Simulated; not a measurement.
## What a change does: single-point calculation on Si2H4Cl

System: Si2H4Cl, charge +1.
Method of run A: RKS PBE-D4/def2-TZVPP.

The geometry comes from this level: PBE0-D4/def2-TZVP. Text and figures count atoms from 1; the logs count them from 0 in places.

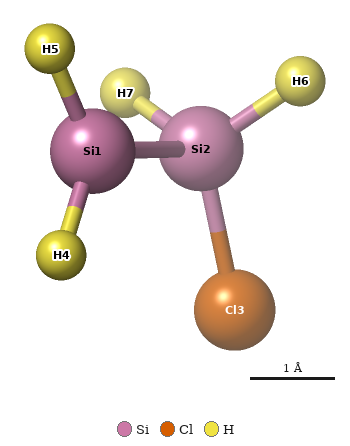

**Figure 1.** The structure (ball-and-stick view, seen at an oblique angle; atoms are numbered from 1 in the order of the input). Bond lengths as drawn: Cl–Si 2.01 Å, H–Si 1.48 Å and Si–Si 2.38 Å.

## Input file, run A
```yaml
crystal:
  periodic: [false, false, false]
  atoms:
    - {symbol: Si, position_ang: [-1.071842, 0.209472, -0.707375]}
    - {symbol: Si, position_ang: [0.920619, -0.056114, 0.570400]}
    - {symbol: Cl, position_ang: [0.945031, -1.977320, 1.160788]}
    - {symbol: H, position_ang: [-2.039017, -0.883078, -0.959089]}
    - {symbol: H, position_ang: [-1.479532, 1.487191, -1.337978]}
    - {symbol: H, position_ang: [0.741476, 0.919147, 1.668592]}
    - {symbol: H, position_ang: [1.983265, 0.300702, -0.395338]}
basis:
  gaussian: {orbitals: def2-TZVPP}
total_charge: 1
hamiltonian: {xc: pbe, dispersion: d4}
```

Launched with:
```bash
dft run in.yaml --threads 2 --pin off --events-out ev --progress --plain --max-ram 4352MiB
```

Hardware: 2 threads of Arm Neoverse N1, 23 GiB of memory available, shared host.

## Output (run A)
```
Functional definition: PBE
  parameter kappa = 0.804
  parameter beta = 0.06672455060314922
  exchange = pbe_x(kappa = kappa, mu = beta*pi^2/3)
  correlation = pbe_c(beta = beta)
1106 factors; their error is unknown
mean field evaluation 1: about -28319.3658 eV, gradient 3.3e1 eV
mean field evaluation 2: about -28279.9550 eV, gradient 8.7e1 eV
mean field evaluation 4: about -28322.2953 eV, gradient 7.9e0 eV
mean field evaluation 8: about -28322.5321 eV, gradient 1.0e-1 eV
mean field evaluation 16: about -28322.4891 eV, gradient 4.8e-5 eV
mean field -28322.48905423 eV, -1040.8322750703 hartree, gradient 5.3e-5 eV, S^2 0.000000; 0 other end points of the search recorded, 0 dependent functions left out
reference -28322.48909979 eV, -1040.8322767448 hartree; 24, 24 occupied and 158, 158 virtual orbitals, 1106 factors
Total energy: -28322.63457325 eV, -1040.8376227957 hartree
```

The input of run B differs as follows (lines with − go, lines with + come):
```diff
-    - {symbol: Si, position_ang: [-1.071842, 0.209472, -0.707375]}
-    - {symbol: Si, position_ang: [0.920619, -0.056114, 0.570400]}
-    - {symbol: Cl, position_ang: [0.945031, -1.977320, 1.160788]}
-    - {symbol: H, position_ang: [-2.039017, -0.883078, -0.959089]}
-    - {symbol: H, position_ang: [-1.479532, 1.487191, -1.337978]}
-    - {symbol: H, position_ang: [0.741476, 0.919147, 1.668592]}
-    - {symbol: H, position_ang: [1.983265, 0.300702, -0.395338]}
+    - {symbol: Si, position_ang: [-1.752423, -0.454541, -0.128087]}
+    - {symbol: Si, position_ang: [0.444764, -0.034682, 0.136075]}
+    - {symbol: Cl, position_ang: [0.023900, -1.913107, 0.986865]}
+    - {symbol: H, position_ang: [-0.652316, -0.734245, -1.277601]}
+    - {symbol: H, position_ang: [1.463764, 0.457331, 1.986527]}
+    - {symbol: H, position_ang: [0.835184, 0.899182, 1.949045]}
+    - {symbol: H, position_ang: [1.839145, 0.042268, -0.351852]}
```

Predict how the results change.

With the same method and basis, run B lies 27.6 kcal/mol higher.

## Output (run B)
```
Functional definition: PBE
  parameter kappa = 0.804
  parameter beta = 0.06672455060314922
  exchange = pbe_x(kappa = kappa, mu = beta*pi^2/3)
  correlation = pbe_c(beta = beta)
1106 factors; their error is unknown
mean field evaluation 1: about -28316.8090 eV, gradient 3.9e1 eV
mean field evaluation 2: about -28308.1834 eV, gradient 6.7e1 eV
mean field evaluation 4: about -28321.1206 eV, gradient 7.4e0 eV
mean field evaluation 8: about -28321.3038 eV, gradient 2.0e-1 eV
mean field evaluation 16: about -28321.2623 eV, gradient 2.2e-4 eV
mean field -28321.26226249 eV, -1040.7871913053 hartree, gradient 4.5e-5 eV, S^2 0.000000; 0 other end points of the search recorded, 0 dependent functions left out
reference -28321.26230195 eV, -1040.7871927556 hartree; 24, 24 occupied and 158, 158 virtual orbitals, 1106 factors
Total energy: -28321.43890571 eV, -1040.7936828239 hartree
```

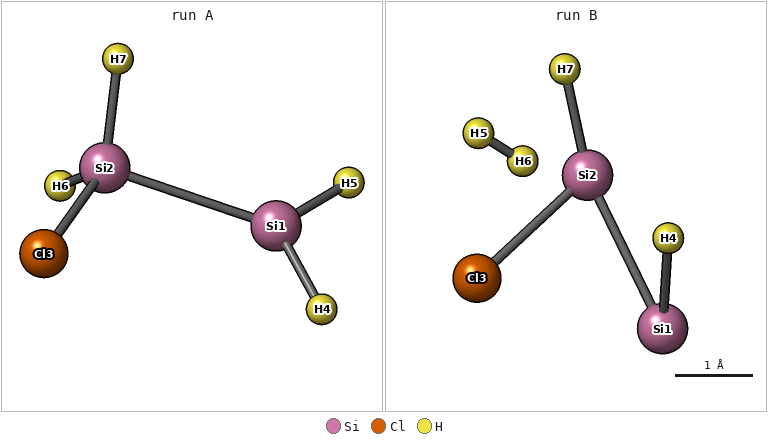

**Figure 2.** The two input geometries at one scale (ball-and-stick view, seen at a tilt). H5 moves most after the best rigid fit: 3.40 Å. By element the largest moves are H 3.40 Å, Si 1.46 Å, Cl 1.02 Å. Among the contacts that change: H5–H6 3.781 → 0.769 Å, Si1–H5 1.482 → 3.956 Å, Si2–H6 1.480 → 2.076 Å, Si1–H4 1.481 → 1.616 Å.

## The two runs side by side

| quantity | run A | run B |
| --- | --- | --- |
| outcome | converged | converged |
| total energy (hartree) | −1040.837623 | −1040.793683 |
| basis functions | 182 | 182 |
| wall time (shared host) | 2.7 s | 3.2 s |
